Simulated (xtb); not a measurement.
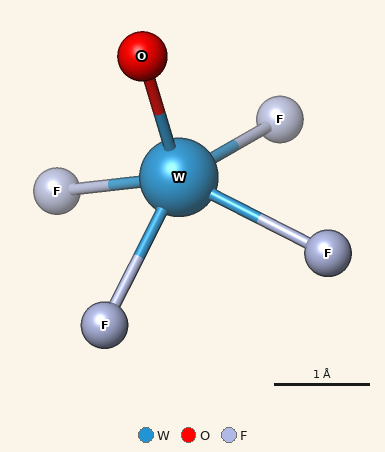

The structure as given in the input (ball-and-stick view, seen at a tilt). Sticks mark near contacts. Bond lengths as drawn: F–W 1.85 Å and O–W 1.67 Å.

**WOF₄: geometry relaxation (part 1 of 3)**

WOF₄, SMILES [O]=[W]([F])([F])([F])[F], computed with GFN1-xTB (xtb 6.7.1).

The geometry comes from this level: GFN2-xTB.

**What the program printed**
```
* xtb version 6.7.1
   ID    Z sym.   atoms
    1   74 W      1
    2    8 O      2
    3    9 F      3-6

           -------------------------------------------------
          |                Calculation Setup                |
           -------------------------------------------------

          program call               : xtb --gfn 1 --ohess vtight --parallel 1 -- mol.xyz
          coordinate file            : mol.xyz
          omp threads                :                     1

           -------------------------------------------------
          |                 G F N 1 - x T B                 |
           -------------------------------------------------

      * Hamiltonian:
        H0-scaling (s, p, d)           1.850000    2.250000    2.000000
        zeta-weighting                 0.000000
      * Dispersion:
        s8                             2.400000
        a1                             0.630000
        a2                             5.000000
        s9                             0.000000
      * Repulsion:
        kExp                           1.500000
        rExp                           1.000000
      * Coulomb:
        alpha                          2.000000
        third order                    atomic
        anisotropic                    false
      * Halogen bond correction:
        rad-scale                      1.300000
        damping                        0.440000

          ...................................................
          :                      SETUP                      :
          :.................................................:
          :  # basis functions                  30          :
          :  # atomic orbitals                  29          :
          :  # shells                           13          :
          :  # electrons                        40          :
          :  # halogen bonds                     0          :
          :  max. iterations                   250          :
          :  Hamiltonian                  GFN1-xTB          :
          :  restarted?                      false          :
          :  GBSA solvation                  false          :
          :  PC potential                    false          :
          :  electronic temp.          300.0000000     K    :
          :  accuracy                    1.0000000          :
          :  -> integral cutoff          0.2500000E+02      :
          :  -> integral neglect         0.1000000E-07      :
          :  -> SCF convergence          0.1000000E-05 Eh   :
          :  -> wf. convergence          0.2000000E-04 e    :
          :  Broyden damping             0.4000000          :
          :  net charge                          0          :
          :  unpaired electrons                  0          :
          ...................................................

 iter      E             dE          RMSdq      gap      omega  full diag
   1    -27.8891537 -0.278892E+02  0.113E+01    7.58       0.0  T
   2    -27.9427394 -0.535857E-01  0.507E+00    5.86       1.0  T
   3    -27.9469638 -0.422437E-02  0.173E+00    5.97       1.0  T
   4    -27.9477163 -0.752474E-03  0.717E-01    5.66       1.0  T
   5    -27.9488662 -0.114997E-02  0.578E-02    5.85       1.0  T
   6    -27.9488994 -0.331313E-04  0.304E-03    5.83      13.4  T
   7    -27.9488994 -0.801354E-07  0.559E-04    5.83      73.0  T
   8    -27.9488995 -0.148414E-08  0.624E-06    5.83    6544.8  T
   9    -27.9488995 -0.110134E-12  0.410E-06    5.83    9955.5  T

   *** convergence criteria satisfied after 9 iterations ***

         #    Occupation            Energy/Eh            Energy/eV
      -------------------------------------------------------------
         1        2.0000           -0.8385832             -22.8190
       ...           ...                  ...                  ...
        14        2.0000           -0.5298302             -14.4174
        15        2.0000           -0.5297991             -14.4166
        16        2.0000           -0.5278363             -14.3632
        17        2.0000           -0.5227621             -14.2251
        18        2.0000           -0.5186089             -14.1121
        19        2.0000           -0.5158189             -14.0361
        20        2.0000           -0.5158092             -14.0359 (HOMO)
        21                         -0.3015014              -8.2043 (LUMO)
        22                         -0.2054162              -5.5897
        23                         -0.2052722              -5.5857
        24                         -0.1590379              -4.3276
        25                         -0.0558977              -1.5211
       ...                                ...                  ...
        29                          0.5698611              15.5067
      -------------------------------------------------------------
                  HL-Gap            0.2143079 Eh            5.8316 eV
             Fermi-level           -0.4086553 Eh          -11.1201 eV

 SCC (total)                   0 d,  0 h,  0 min,  0.007 sec
 SCC setup                      ...        0 min,  0.000 sec (  1.151%)
 Dispersion                     ...        0 min,  0.000 sec (  0.393%)
 classical contributions        ...        0 min,  0.000 sec (  0.176%)
 integral evaluation            ...        0 min,  0.002 sec ( 22.974%)
 iterations                     ...        0 min,  0.002 sec ( 29.675%)
 molecular gradient             ...        0 min,  0.003 sec ( 43.261%)
 printout                       ...        0 min,  0.000 sec (  2.187%)

         :::::::::::::::::::::::::::::::::::::::::::::::::::::
         ::                     SUMMARY                     ::
         :::::::::::::::::::::::::::::::::::::::::::::::::::::
         :: total energy             -27.887264171457 Eh    ::
         :: gradient norm              0.109588896693 Eh/a0 ::
         :: HOMO-LUMO gap              5.831613674814 eV    ::
         ::.................................................::
         :: SCC energy               -27.948899450309 Eh    ::
         :: -> electrostatic           0.258929728659 Eh    ::
         :: repulsion energy           0.063121454200 Eh    ::
         :: dispersion energy         -0.001486175348 Eh    ::
         :: halogen bond corr.         0.000000000000 Eh    ::
         :: add. restraining           0.000000000000 Eh    ::
         :: total charge               0.000000000000 e     ::
         :::::::::::::::::::::::::::::::::::::::::::::::::::::

      -----------------------------------------------------------
     |                   =====================                   |
     |                        A N C O P T                        |
     |                   =====================                   |
     |               Approximate Normal Coordinate               |
     |                Rational Function Optimizer                |
      -----------------------------------------------------------
      -----------------------------------------------------------
     |                   =====================                   |
     |                        A N C O P T                        |
     |                   =====================                   |
     |               Approximate Normal Coordinate               |
     |                Rational Function Optimizer                |
      -----------------------------------------------------------

          ...................................................
          :                      SETUP                      :
          :.................................................:
          :   optimization level         verytight          :
          :   max. optcycles                   200          :
          :   ANC micro-cycles                  20          :
          :   degrees of freedom                12          :
          :.................................................:
          :   RF solver                   davidson          :
          :   write xtbopt.log                true          :
          :   linear?                        false          :
          :   energy convergence         0.1000000E-06 Eh   :
          :   grad. convergence          0.2000000E-03 Eh/α :
          :   maxmium RF displ.          1.0000000          :
          :   Hlow (freq-cutoff)         0.1000000E-01      :
          :   Hmax (freq-cutoff)         5.0000000          :
          :   S6 in model hess.         20.0000000          :
          ...................................................

generating ANC from exact Hessian ...
Using Lindh-Hessian (1995)
 Shifting diagonal of input Hessian by    0.0000000000000000
 Lowest  eigenvalues of input Hessian
    0.000000    0.000000    0.000000    0.000000    0.000000    0.000000
    0.028373    0.028586    0.028640    0.036460    0.068827    0.068876
    0.075989    0.330783    0.385734    0.968123    0.968787    1.418418
 Highest eigenvalues
    0.075989    0.330783    0.385734    0.968123    0.968787    1.418418

........................................................................
.............................. CYCLE    1 ..............................
........................................................................

 iter      E             dE          RMSdq      gap      omega  full diag
   1    -27.9488995 -0.279489E+02  0.849E-08    5.83       0.0  T
   2    -27.9488995  0.497380E-13  0.387E-08    5.83  100000.0  T
   3    -27.9488995 -0.142109E-13  0.147E-08    5.83  100000.0  T
     SCC iter.                  ...        0 min,  0.001 sec
     gradient                   ...        0 min,  0.003 sec
 * total energy  :   -27.8872642 Eh     change       -0.1207923E-12 Eh
   gradient norm :     0.1095888 Eh/α   predicted     0.0000000E+00 (-100.00%)
   displ. norm   :     0.2218539 α      lambda       -0.1959820E-01
   maximum displ.:     0.1878199 α      in ANC's #9, #7, #12, ...

........................................................................
.............................. CYCLE    2 ..............................
........................................................................

 iter      E             dE          RMSdq      gap      omega  full diag
   1    -27.9727611 -0.279728E+02  0.857E-02    6.40       0.0  T
   2    -27.9727657 -0.463050E-05  0.490E-02    6.41       1.0  T
   3    -27.9727654  0.391923E-06  0.212E-02    6.40       1.9  T
   4    -27.9727666 -0.125827E-05  0.946E-03    6.40       4.3  T
   5    -27.9727666 -0.277185E-07  0.433E-05    6.40     942.1  T
   6    -27.9727666 -0.112301E-10  0.112E-05    6.40    3654.1  T
     SCC iter.                  ...        0 min,  0.001 sec
     gradient                   ...        0 min,  0.003 sec
 * total energy  :   -27.9021685 Eh     change       -0.1490437E-01 Eh
   gradient norm :     0.0519831 Eh/α   predicted    -0.1028141E-01 ( -31.02%)
   displ. norm   :     0.2173409 α      lambda       -0.1023318E-01
   maximum displ.:     0.2085022 α      in ANC's #9, #7, #12, ...

........................................................................
.............................. CYCLE    3 ..............................
........................................................................

 iter      E             dE          RMSdq      gap      omega  full diag
   1    -27.9973456 -0.279973E+02  0.135E-01    7.13       0.0  T
   2    -27.9973812 -0.355727E-04  0.523E-02    7.08       1.0  T
   3    -27.9973864 -0.518224E-05  0.323E-02    7.10       1.3  T
   4    -27.9973872 -0.847598E-06  0.971E-03    7.09       4.2  T
   5    -27.9973873 -0.100297E-06  0.653E-05    7.09     625.1  T
   6    -27.9973873 -0.424656E-10  0.127E-05    7.09    3206.5  T
     SCC iter.                  ...        0 min,  0.001 sec
     gradient                   ...        0 min,  0.004 sec
 * total energy  :   -27.9060703 Eh     change       -0.3901792E-02 Eh
   gradient norm :     0.0171243 Eh/α   predicted    -0.5358279E-02 (  37.33%)
   displ. norm   :     0.0732934 α      lambda       -0.1082018E-02
   maximum displ.:     0.0534973 α      in ANC's #7, #9, #2, ...

........................................................................
.............................. CYCLE    4 ..............................
........................................................................

 iter      E             dE          RMSdq      gap      omega  full diag
   1    -27.9909865 -0.279910E+02  0.116E-01    6.87       0.0  T
   2    -27.9910530 -0.665312E-04  0.353E-02    6.94       1.2  T
   3    -27.9910657 -0.126509E-04  0.996E-03    6.92       4.1  T
   4    -27.9910658 -0.111994E-06  0.210E-03    6.92      19.4  T
   5    -27.9910658 -0.219028E-09  0.241E-04    6.92     169.5  T
   6    -27.9910658 -0.263569E-09  0.986E-06    6.92    4139.1  T
   7    -27.9910658 -0.717648E-12  0.548E-07    6.92   74483.5  T
     SCC iter.                  ...        0 min,  0.001 sec
     gradient                   ...        0 min,  0.003 sec
 * total energy  :   -27.9065135 Eh     change       -0.4431498E-03 Eh
   gradient norm :     0.0032771 Eh/α   predicted    -0.5439159E-03 (  22.74%)
   displ. norm   :     0.0142891 α      lambda       -0.2785320E-04
   maximum displ.:     0.0091813 α      in ANC's #2, #7, #9, ...

........................................................................
.............................. CYCLE    5 ..............................
........................................................................

 iter      E             dE          RMSdq      gap      omega  full diag
   1    -27.9917054 -0.279917E+02  0.139E-02    6.95       0.0  T
   2    -27.9917064 -0.104559E-05  0.445E-03    6.94       9.2  T
   3    -27.9917066 -0.190666E-06  0.107E-03    6.94      38.3  T
   4    -27.9917066 -0.109972E-08  0.257E-04    6.94     158.7  T
   5    -27.9917066 -0.182467E-10  0.674E-05    6.94     606.0  T
   6    -27.9917066 -0.569855E-11  0.642E-07    6.94   63619.1  T
     SCC iter.                  ...        0 min,  0.001 sec
     gradient                   ...        0 min,  0.003 sec
 * total energy  :   -27.9065263 Eh     change       -0.1279579E-04 Eh
   gradient norm :     0.0004370 Eh/α   predicted    -0.1393108E-04 (   8.87%)
   displ. norm   :     0.0143604 α      lambda       -0.3770353E-05
   maximum displ.:     0.0120336 α      in ANC's #2, #3, #4, ...

........................................................................
.............................. CYCLE    6 ..............................
........................................................................

 iter      E             dE          RMSdq      gap      omega  full diag
   1    -27.9919979 -0.279920E+02  0.445E-03    6.95       0.0  T
   2    -27.9919980 -0.111157E-06  0.134E-03    6.95      30.5  T
   3    -27.9919980 -0.162526E-07  0.513E-04    6.95      79.6  T
   4    -27.9919980 -0.316795E-09  0.212E-04    6.95     192.8  T
   5    -27.9919980 -0.370548E-11  0.414E-05    6.95     986.7  T
   6    -27.9919980 -0.204992E-11  0.970E-08    6.95  100000.0  T
     SCC iter.                  ...        0 min,  0.001 sec
     gradient                   ...        0 min,  0.003 sec
 * total energy  :   -27.9065236 Eh     change        0.2672628E-05 Eh
   gradient norm :     0.0010199 Eh/α   predicted    -0.1885492E-05 (-170.55%)
   displ. norm   :     0.0092515 α      lambda       -0.4926163E-05
   maximum displ.:     0.0075475 α      in ANC's #2, #3, #4, ...

........................................................................
.............................. CYCLE    7 ..............................
........................................................................

 iter      E             dE          RMSdq      gap      omega  full diag
   1    -27.9917970 -0.279918E+02  0.418E-03    6.94       0.0  T
   2    -27.9917971 -0.975073E-07  0.130E-03    6.95      31.3  T
   3    -27.9917971 -0.163368E-07  0.368E-04    6.95     111.0  T
   4    -27.9917971 -0.159453E-09  0.143E-04    6.95     285.6  T
   5    -27.9917971 -0.360600E-11  0.272E-05    6.95    1500.5  T
     SCC iter.                  ...        0 min,  0.001 sec
     gradient                   ...        0 min,  0.003 sec
 * total energy  :   -27.9065273 Eh     change       -0.3656175E-05 Eh
   gradient norm :     0.0000988 Eh/α   predicted    -0.2464994E-05 ( -32.58%)
   displ. norm   :     0.0007245 α      lambda       -0.2330104E-07
   maximum displ.:     0.0005393 α      in ANC's #7, #2, #1, ...

........................................................................
.............................. CYCLE    8 ..............................
........................................................................

 iter      E             dE          RMSdq      gap      omega  full diag
   1    -27.9917960 -0.279918E+02  0.729E-04    6.95       0.0  T
   2    -27.9917960 -0.328785E-08  0.261E-04    6.95     156.2  T
   3    -27.9917960 -0.609582E-09  0.360E-05    6.95    1135.2  T
   4    -27.9917960 -0.586198E-12  0.821E-06    6.95    4975.0  T
     SCC iter.                  ...        0 min,  0.001 sec
     gradient                   ...        0 min,  0.003 sec
 * total energy  :   -27.9065273 Eh     change       -0.5573614E-08 Eh
   gradient norm :     0.0000621 Eh/α   predicted    -0.1113924E-07 (  99.86%)
   displ. norm   :     0.0004784 α      lambda       -0.1189295E-07
   maximum displ.:     0.0003729 α      in ANC's #4, #3, #2, ...

   *** GEOMETRY OPTIMIZATION CONVERGED AFTER 8 ITERATIONS ***
```

Timing: the xtb run behind this (6 atoms in its input) needed 0.36 s of wall time on one thread of Intel Xeon Platinum 8259CL (Skylake/Cascade Lake). Launch command: `xtb --gfn 1 --ohess vtight --parallel 1 -- mol.xyz > out.txt`. The host was shared with other jobs.
